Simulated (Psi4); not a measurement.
**AlH3S: single-point calculation (part 1 of 2)**

The run: single-point calculation of AlH3S, multiplicity 3. Method and program: CCSD(T)/def2-TZVP, UHF (Psi4 1.11).

The geometry is that of the parent species in another charge or spin state. The geometry comes from this level: PBE0-D4/def2-TZVP.

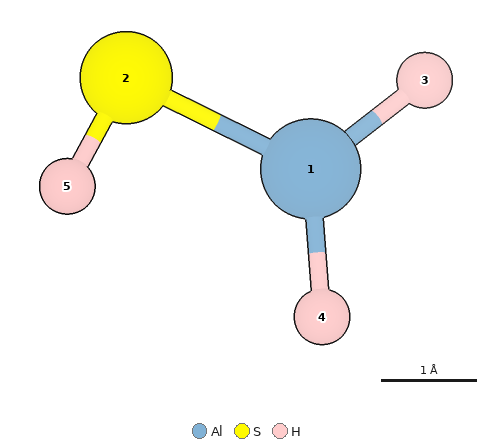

*The structure (ball-and-stick view, seen at a tilt; atoms are numbered from 1 in the order of the input). Sticks mark near contacts.*

Bond lengths as drawn: Al–H 1.58 Å, Al–S 2.18 Å and H–S 1.34 Å.

### Results in brief

| quantity | value |
| --- | --- |
| outcome | converged |
| total energy | −641.335076 hartree |
| SCF energy | −641.038477 hartree |
| MP2 energy | −641.281066 hartree |
| CCSD energy | −641.320740 hartree |
| correlation energy | −0.296599 hartree |
| (T) correction | −0.014336 hartree |
| basis functions | 92 |
| T1 diagnostic | 0.076 |
| ⟨S²⟩ | 2.008 |
| hardware | 1 thread of Intel Xeon @ 2.50GHz (Skylake/Cascade Lake), 12 GiB of memory available, shared host |
| wall time | 89 s |
| peak memory | 0.74 GiB |

Further notes kept with the run: large T1.

### Input file (input.inp)
```
memory 1600 MB

molecule {
  0 3
  Al    -0.616100    -0.064200    -0.181700
  S      1.129100    -0.343100     1.096600
  H     -1.981700    -0.650100     0.351100
  H     -0.441100     0.696000    -1.556400
  H      1.959700     0.287800     0.249000
  symmetry c1
  no_reorient
  no_com
}

set basis def2-TZVP
set reference uhf
set puream true
set e_convergence 1e-09
set d_convergence 1e-08
set scf_type pk
set num_frozen_docc 10
set maxiter 100

result, w = energy('ccsd(t)', return_wfn=True)
print_variables()
```

Command:
```bash
psi4 -n 1 input.inp input.out
```

### The program's output
```
Psi4 1.11 release

   => Loading Basis Set <=

    Name: DEF2-TZVP
    Role: ORBITAL
    Keyword: BASIS

         ---------------------------------------------------------
                                   SCF
                              UHF Reference
                        1 Threads,   1525 MiB Core
         ---------------------------------------------------------

  ==> Geometry <==

    Molecular point group: c1
    Full point group: C1

    Geometry (in Angstrom), charge = 0, multiplicity = 3:

       Center              X                  Y                   Z               Mass
    ------------   -----------------  -----------------  -----------------  -----------------
         AL          -0.616100000000    -0.064200000000    -0.181700000000    26.981538530000
         S            1.129100000000    -0.343100000000     1.096600000000    31.972071174400
         H           -1.981700000000    -0.650100000000     0.351100000000     1.007825032230
         H           -0.441100000000     0.696000000000    -1.556400000000     1.007825032230
         H            1.959700000000     0.287800000000     0.249000000000     1.007825032230

  Running in c1 symmetry.

  Rotational constants: A =      1.92843  B =      0.17355  C =      0.15925 [cm^-1]
  Rotational constants: A =  57812.74778  B =   5202.88241  C =   4774.30832 [MHz]
  Nuclear repulsion =   73.814899731463512

  Charge       = 0
  Multiplicity = 3
  Electrons    = 32
  Nalpha       = 17
  Nbeta        = 15

  ==> Algorithm <==

  SCF Algorithm Type is PK.
  DIIS enabled.
  MOM disabled.
  Fractional occupation disabled.
  Guess Type is SAD.
  Energy threshold   = 1.00e-09
  Density threshold  = 1.00e-08
  Integral threshold = 1.00e-12

  ==> Primary Basis <==

  Basis Set: DEF2-TZVP
    Blend: DEF2-TZVP
    Number of shells: 38
    Number of basis functions: 92
    Number of Cartesian functions: 102
    Spherical Harmonics?: true
    Max angular momentum: 3

  ==> Integral Setup <==

  Using in-core PK algorithm.
   Calculation information:
      Number of atoms:                   5
      Number of AO shells:              38
      Number of primitives:             72
      Number of atomic orbitals:       102
      Number of basis functions:        92

      Integral cutoff                 1.00e-12
      Number of threads:                 1

  Performing in-core PK
  Using 18305562 doubles for integral storage.
  We computed 250564 shell quartets total.
  Whereas there are 274911 unique shell quartets.

  ==> DiskJK: Disk-Based J/K Matrices <==

    J tasked:                  Yes
    K tasked:                  Yes
    wK tasked:                  No
    Memory [MiB]:             1144
    Schwarz Cutoff:          1E-12

  Minimum eigenvalue in the overlap matrix is 6.4428195066E-03.
  Reciprocal condition number of the overlap matrix is 1.3537588801E-03.
    Using symmetric orthogonalization.

  ==> Pre-Iterations <==

  SCF Guess: Superposition of Atomic Densities via on-the-fly atomic UHF (no occupation information).

   -------------------------
    Irrep   Nso     Nmo
   -------------------------
     A         92      92
   -------------------------
    Total      92      92
   -------------------------

  ==> Iterations <==

                        Total Energy        Delta E     RMS |[F,P]|

   @UHF iter SAD:  -640.61438523527102   -6.40614e+02   0.00000e+00
   @UHF iter   1:  -640.97343805926050   -3.59053e-01   3.09633e-03 DIIS/ADIIS
   @UHF iter   2:  -641.01579599051797   -4.23579e-02   1.19864e-03 DIIS/ADIIS
   @UHF iter   3:  -641.02547095608679   -9.67497e-03   4.76233e-04 DIIS/ADIIS
   @UHF iter   4:  -641.03069919965913   -5.22824e-03   2.67733e-04 DIIS/ADIIS
   @UHF iter   5:  -641.03343314781125   -2.73395e-03   1.86736e-04 DIIS/ADIIS
   @UHF iter   6:  -641.03516451978464   -1.73137e-03   1.34375e-04 DIIS/ADIIS
   @UHF iter   7:  -641.03637614099955   -1.21162e-03   1.05021e-04 DIIS/ADIIS
   @UHF iter   8:  -641.03735193667558   -9.75796e-04   8.11397e-05 DIIS
   @UHF iter   9:  -641.03802810907803   -6.76172e-04   5.73382e-05 DIIS
   @UHF iter  10:  -641.03838417050611   -3.56061e-04   3.05873e-05 DIIS
   @UHF iter  11:  -641.03845600962552   -7.18391e-05   1.74079e-05 DIIS
   @UHF iter  12:  -641.03847257126074   -1.65616e-05   1.15262e-05 DIIS
   @UHF iter  13:  -641.03847459370854   -2.02245e-06   6.53648e-06 DIIS
   @UHF iter  14:  -641.03847663637100   -2.04266e-06   2.15853e-06 DIIS
   @UHF iter  15:  -641.03847680710260   -1.70732e-07   9.88577e-07 DIIS
   @UHF iter  16:  -641.03847683752645   -3.04238e-08   3.66527e-07 DIIS
   @UHF iter  17:  -641.03847684383550   -6.30905e-09   1.46171e-07 DIIS
   @UHF iter  18:  -641.03847684472157   -8.86075e-10   6.07492e-08 DIIS
   @UHF iter  19:  -641.03847684485277   -1.31195e-10   2.97005e-08 DIIS
   @UHF iter  20:  -641.03847684488278   -3.00133e-11   1.36444e-08 DIIS
   @UHF iter  21:  -641.03847684488881   -6.02540e-12   6.88476e-09 DIIS
  Energy and wave function converged.

  ==> Post-Iterations <==

   @Spin Contamination Metric:   8.040745401E-03
   @S^2 Expected:                2.000000000E+00
   @S^2 Observed:                2.008040745E+00
   @S   Expected:                1.000000000E+00
   @S   Observed:                1.000000000E+00

    Orbital Energies [Eh]
    ---------------------

    Alpha Occupied:

       1A    -91.946137     2A    -58.502513     3A     -8.952507
       4A     -6.634239     5A     -6.633258     6A     -6.633246
       7A     -4.920218     8A     -3.239851     9A     -3.238194
      10A     -3.231200    11A     -0.959567    12A     -0.750489
      13A     -0.561222    14A     -0.494187    15A     -0.435387
      16A     -0.400137    17A     -0.208421

    Alpha Virtual:

      18A      0.065227    19A      0.095312    20A      0.141367
      21A      0.152200    22A      0.209720    23A      0.211861
      24A      0.244728    25A      0.268224    26A      0.275416
      27A      0.293761    28A      0.295847    29A      0.325266
      30A      0.366200    31A      0.435811    32A      0.447437
      33A      0.458180    34A      0.522018    35A      0.561797
      36A      0.577933    37A      0.608085    38A      0.632365
      39A      0.663707    40A      0.686855    41A      0.822517
      42A      0.833702    43A      0.888220    44A      0.900897
      45A      0.919798    46A      0.935963    47A      0.949596
      48A      0.976957    49A      1.020199    50A      1.057868
      51A      1.133657    52A      1.144584    53A      1.174343
      54A      1.217172    55A      1.644296    56A      1.688399
      57A      1.754217    58A      1.799860    59A      1.846820
      60A      1.858998    61A      1.872674    62A      1.874411
      63A      1.920090    64A      1.988939    65A      2.023935
      66A      2.071446    67A      2.083291    68A      2.118910
      69A      2.121685    70A      2.158321    71A      2.189841
      72A      2.235850    73A      2.303525    74A      2.374225
      75A      2.402589    76A      2.421729    77A      2.473217
      78A      2.550959    79A      2.644874    80A      2.710952
      81A      2.848946    82A      2.968343    83A      3.061699
      84A      3.219558    85A      7.896394    86A      9.562109
      87A      9.666769    88A      9.834390    89A      9.858041
      90A      9.947163    91A     10.092455    92A     19.377720

    Beta Occupied:

       1A    -91.944562     2A    -58.497435     3A     -8.950982
       4A     -6.632624     5A     -6.630351     6A     -6.629543
       7A     -4.913489     8A     -3.228387     9A     -3.226435
      10A     -3.221624    11A     -0.947432    12A     -0.557694
      13A     -0.494534    14A     -0.416714    15A     -0.378910

    Beta Virtual:

      16A     -0.121217    17A      0.078902    18A      0.111269
      19A      0.151724    20A      0.159580    21A      0.171635
      22A      0.238728    23A      0.264713    24A      0.265320
      25A      0.291943    26A      0.301205    27A      0.307061
      28A      0.348038    29A      0.355847    30A      0.400113
      31A      0.448116    32A      0.457245    33A      0.497759
      34A      0.533599    35A      0.568102    36A      0.615116
      37A      0.625307    38A      0.663659    39A      0.685624
      40A      0.695532    41A      0.842207    42A      0.879186
      43A      0.919402    44A      0.926000    45A      0.932353
      46A      0.956714    47A      0.975730    48A      0.997488
      49A      1.061210    50A      1.079498    51A      1.153245
      52A      1.166103    53A      1.191724    54A      1.226556
      55A      1.648036    56A      1.700080    57A      1.765195
      58A      1.803606    59A      1.868586    60A      1.871706
      61A      1.896198    62A      1.930157    63A      1.936134
      64A      2.001994    65A      2.029745    66A      2.083909
      67A      2.106373    68A      2.122890    69A      2.129234
      70A      2.172543    71A      2.199540    72A      2.286531
      73A      2.348163    74A      2.385411    75A      2.408774
      76A      2.433151    77A      2.475063    78A      2.560647
      79A      2.655406    80A      2.746681    81A      2.892059
      82A      2.975139    83A      3.071943    84A      3.220618
      85A      7.904641    86A      9.565607    87A      9.667869
      88A      9.837424    89A      9.870190    90A      9.954259
      91A     10.096087    92A     19.379907

    Final Occupation by Irrep:
              A
    DOCC [    15 ]
    SOCC [     2 ]
    NA   [    17 ]
    NB   [    15 ]

  @UHF Final Energy:  -641.03847684488881

   => Energetics <=

    Nuclear Repulsion Energy =             73.8148997314635125
    One-Electron Energy =               -1035.2952661332462867
    Two-Electron Energy =                 320.4418895568940115
    Total Energy =                       -641.0384768448888053

  UHF NO Occupations:
  HONO-2 :   15  A 1.9976349
  HONO-1 :   16  A 1.0000000
  HONO-0 :   17  A 1.0000000
  LUNO+0 :   18  A 0.0023651
  LUNO+1 :   19  A 0.0009706
  LUNO+2 :   20  A 0.0006173
  LUNO+3 :   21  A 0.0000493

Computation Completed

Properties will be evaluated at   0.000000,   0.000000,   0.000000 [a0]

Properties computed using the SCF density matrix

 Multipole Moments:

 ------------------------------------------------------------------------------------
     Multipole            Electronic (a.u.)      Nuclear  (a.u.)        Total (a.u.)
 ------------------------------------------------------------------------------------

 L = 1.  Multiply by 2.5417464519 to convert [e a0] to [Debye]
 Dipole X            :        -17.9352989           18.1285207            0.1932218
 Dipole Y            :         11.9529444          -11.3204044            0.6325400
 Dipole Z            :        -28.0097436           26.8855115           -1.1242320
 Magnitude           :                                                    1.3043539

 ------------------------------------------------------------------------------------

	total time  =          3 seconds =       0.05 minutes
 MINTS: Wrapper to libmints.

   Calculation information:
      Number of threads:                 1
      Number of atoms:                   5
      Number of AO shells:              38
      Number of SO shells:              38
      Number of primitives:             72
      Number of atomic orbitals:       102
      Number of basis functions:        92

      Number of irreps:                  1
      Integral cutoff                 1.00e-12
      Number of functions per irrep: [  92 ]

 OEINTS: Overlap, kinetic, potential, dipole, and quadrupole integrals
         stored in file 35.

      Computing two-electron integrals...done
      Computed 8169882 non-zero two-electron integrals.
        Stored in file 33.

	Wfn Parameters:
	--------------------
	Wavefunction         = CCSD_T
	Number of irreps     = 1
	Number of MOs        = 92
	Number of active MOs = 82
	AO-Basis             = NONE
	Semicanonical        = false
	Reference            = UHF
	Print Level          = 1
```
